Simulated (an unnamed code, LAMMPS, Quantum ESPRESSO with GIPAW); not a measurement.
# What 17O, 23Na and 29Si NMR sees in a model phosphosilicate glass

The model is a phosphosilicate glass of 28 atoms, P2Si3Na8O15, relaxed by DFT.

```
P Si Na O
1.0
     8.03008    0.22487   -0.01567
     0.22487    6.38413    0.15707
    -0.01567    0.15707    7.36632
P Si Na O
2 3 8 15
Direct
  0.92409 0.41822 0.23644
  0.29107 0.92700 0.33690
  0.16968 0.50743 0.91134
  0.06519 0.21450 0.58668
  0.70406 0.17692 0.69216
  0.00602 0.74886 0.53192
  0.65859 0.95204 0.33793
  0.50269 0.54306 0.66241
  0.79179 0.68806 0.90382
  0.36184 0.41264 0.31099
  0.37855 0.90466 0.90801
  0.58674 0.27710 0.03715
  0.99200 0.02025 0.00938
  0.36561 0.52033 0.95025
  0.13912 0.30685 0.77086
  0.13424 0.84978 0.25360
  0.07326 0.72078 0.83629
  0.90295 0.07811 0.61689
  0.40474 0.74984 0.42873
  0.02001 0.41180 0.43374
  0.64892 0.99171 0.83731
  0.83489 0.21982 0.21251
  0.08216 0.40888 0.10601
  0.58181 0.22654 0.51979
  0.82114 0.62528 0.22118
  0.22440 0.07294 0.50580
  0.38922 0.06516 0.20343
  0.74175 0.38949 0.79391
```

Atoms are numbered through the whole cell, in this order.

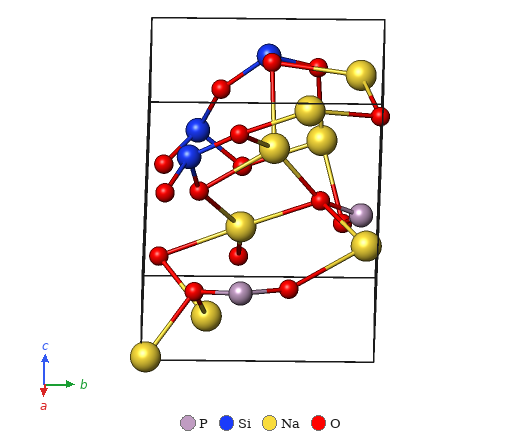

The relaxed model (phosphorus pink, silicon blue, sodium yellow, oxygen red).

```tsv
atom	surroundings	further	mean bond (Å)	bridge angle (°)
Si3	Q2	next 1 P, 1 Si	1.658	149
Si4	Q4	next 2 P, 2 Si	1.644	139
Si5	Q1	next 1 Si	1.664	126
Na6	Na[6]	-	2.499	-
Na7	Na[5]	-	2.463	-
Na8	Na[4]	-	2.323	-
Na9	Na[4]	-	2.273	-
Na10	Na[7]	-	2.640	-
Na11	Na[4]	-	2.524	-
Na12	Na[5]	-	2.379	-
Na13	Na[6]	-	2.598	-
O14	non-bridging Si-O	near 4 Na	1.607	-
O15	bridging Si-O-Si	near 1 Na	1.671	152
O16	non-bridging P-O	near 2 Na	1.519	-
O17	non-bridging Si-O	near 4 Na	1.600	-
O18	bridging Si-O-Si	near 2 Na	1.702	126
O19	non-bridging P-O	near 3 Na	1.539	-
O20	bridging P-O-Si	near 2 Na	1.657	131
O21	non-bridging Si-O	near 3 Na	1.641	-
O22	non-bridging P-O	near 3 Na	1.512	-
O23	bridging P-O-Si	near 2 Na	1.653	146
O24	non-bridging Si-O	near 3 Na	1.610	-
O25	non-bridging P-O	near 3 Na	1.515	-
O26	bridging P-O-Si	near 2 Na	1.654	145
O27	non-bridging P-O	near 4 Na	1.543	-
O28	non-bridging Si-O	near 3 Na	1.626	-
```

Estimate the calculated NMR parameters of the sites listed (PBE; shieldings by GIPAW, field gradients by a separate PAW run).

Reference lines, from the same functional and files: 17O: δ = (263.5 − σ) / 1.182, zero at liquid water, fitted to 7 measured sites in Al2O3, Li2SO4·H2O, MgO, Na2Si2O5 and SiO2, with a scatter of 5.0 ppm (standard error over the points kept); 23Na: δ = (558.5 − σ) / 1.367, zero at aqueous Na+, fitted to 5 measured sites in Na2S, Na2Si2O5, NaCl, NaF and NaOH, with a scatter of 2.9 ppm (standard error over the points kept); 29Si: δ = (307.6 − σ) / 1.246, zero at TMS, fitted to 11 measured sites in Al2Si2O5(OH)4, Al2SiO5, BaSiO3, Li2Si2O5, LiAlSi2O6, Mg3Si4O10(OH)2, Na2Si2O5, SiO2 and SrLi2SiO4 and others, with a scatter of 1.4 ppm (standard error over the points kept). Those crystals were relaxed in atoms and cell by the unnamed code on the PAW set used for this model (soft_1). The σ that goes into the lines is σ_iso plus the shape term of a spherical sample, 7.3 ppm here. The silicon line rests on four-coordinate oxides alone. Of the shifts, some of 23Na (fitted from 7.17 to 49.8 ppm) lie beyond the fitted range, where the error can exceed the scatter.

σ_iso holds no macroscopic shape term. C_Q is for 17O and 23Na.

```tsv
atom	σ_iso (ppm)	span (ppm)	δ_iso (ppm)	C_Q (MHz)	η_Q
Si3	406.9	186.7	-85.5	-	-
Si4	429.0	72.7	-103.3	-	-
Si5	384.7	142.0	-67.8	-	-
Na6	537.3	33.4	10.1	5.20	0.66
Na7	550.2	27.4	0.7	3.88	0.63
Na8	522.0	43.6	21.3	4.77	0.85
Na9	514.1	42.4	27.1	-4.10	0.38
Na10	556.2	34.5	-3.7	4.29	0.68
Na11	549.6	37.4	1.1	-3.27	0.57
Na12	528.3	21.7	16.7	2.77	0.54
Na13	550.6	32.3	0.4	4.64	0.56
O14	213.8	80.9	35.9	-2.97	0.37
O15	195.5	90.0	51.4	-6.21	0.35
O16	141.2	99.2	97.3	-4.93	0.14
O17	209.4	79.0	39.6	-2.80	0.13
O18	181.1	66.0	63.6	-5.10	0.51
O19	166.5	108.5	76.0	-5.48	0.02
O20	151.8	98.3	88.4	-7.25	0.38
O21	213.8	66.7	35.9	-2.90	0.11
O22	149.3	77.6	90.4	-5.83	0.18
O23	148.4	102.3	91.2	-7.82	0.27
O24	192.6	69.0	53.8	-3.32	0.50
O25	164.4	93.2	77.7	-5.68	0.30
O26	150.1	118.2	89.8	-7.75	0.04
O27	162.2	103.5	79.5	-5.75	0.24
O28	197.7	63.2	49.5	-2.89	0.27
```

Non-bridging oxygens have smaller couplings than bridging ones (mean P_Q 4.3 against 6.9 MHz), as their bonds to the modifiers are more ionic. The 23Na shift falls as the mean bond lengthens (correlation -0.94 over 8 atoms). The mean 29Si shift falls with the number of bridging anions, by 9 to 18 ppm per bridge from Q1 to Q4, the order on which Qn assignments rest, though with so few atoms angles weigh in as well. A cell this small, quenched at 50 K/ps, samples local units but gives no reliable shares of them. Strain and the lack of motion tend to raise the couplings of tetrahedral and modifier sites above measured ones. In tests on four oxide crystals this set-up gave field gradients 4 to 9 % above those of a second PAW code at oxygen, and 6 % below at Al in corundum. The k mesh (2×2×2, shifted) is coarse and was not converged for this cell.

Wall times in the study that this comes from, which may hold more runs than are used here (PBE, Na8Si3P2O15, 28 atoms, k-mesh 2×2×2), on shared hosts:

| program | run | cutoff | hardware | wall time |
| --- | --- | --- | --- | --- |
| unnamed code | SCF and fields at the nuclei | 420 eV | 4 threads of Arm Neoverse V1 | 12 s |

Each time is that of one step. Some steps read the files of earlier runs, which need not all be listed here.

[Logs are printed without paths, hosts, clocks, repeated set-up lines and the standing remarks that a program may print on its own settings, such as how far it seeks lower states.]

[Hosts, paths, dates, database ids (printed as entryN), source tags and the programs' standing remarks are cut or masked in the printed files.]

[Where a shifted k mesh is named, it is that of the shielding runs; field gradients and relaxations by the unnamed code can have run on the unshifted mesh.]

[This study's Quantum ESPRESSO runs used a patched development version (8.0dev).]
